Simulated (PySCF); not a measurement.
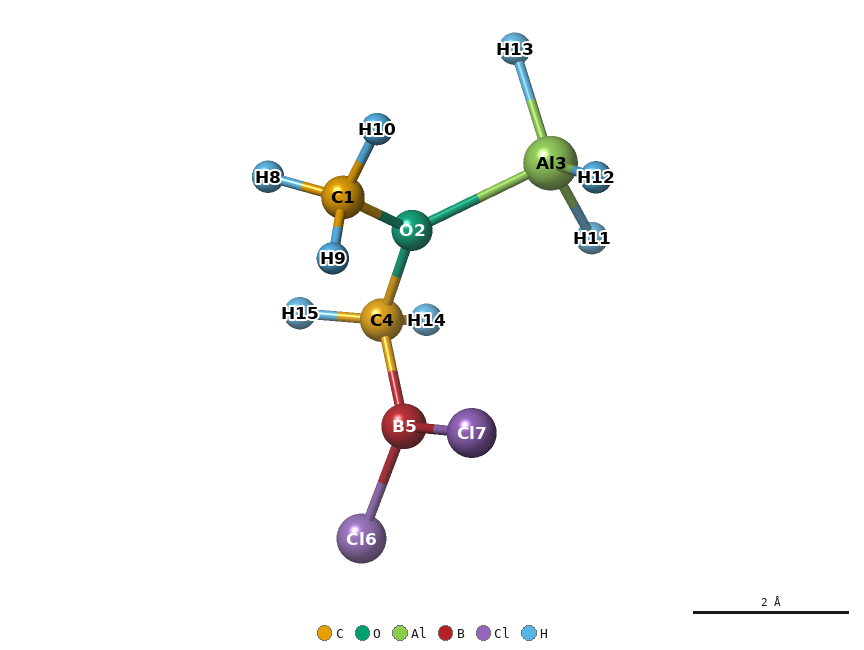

The view is orthographic, and the bar gives the scale. The computed structure is the end point of a PBE0-D3(BJ)/def2-SVP optimisation. No frequency run is at hand to confirm it as a minimum.

Give an XYZ file in the frame of the picture: x to the right, y up, z towards the viewer, origin at the mean of the atomic positions.

```xyz
15
C2H8AlBCl2O
C   -1.03   0.87   0.93
O   -0.13   0.44  -0.08
Al   1.66   1.32  -0.28
C   -0.52  -0.72  -0.80
B   -0.23  -2.09  -0.09
Cl  -0.79  -3.55  -0.88
Cl   0.64  -2.18   1.41
H   -2.00   1.14   0.49
H   -1.16   0.08   1.69
H   -0.58   1.76   1.40
H    2.20   0.34  -1.45
H    2.25   1.13   1.20
H    1.20   2.80  -0.69
H    0.06  -0.71  -1.74
H   -1.58  -0.63  -1.10
```

The PBE0-D3(BJ)/def2-SVP geometry optimisation behind this (15 atoms in its input) took 3.4 min on one thread of AMD EPYC 7R43, with a peak memory of 0.61 GiB. The host was shared with other jobs.
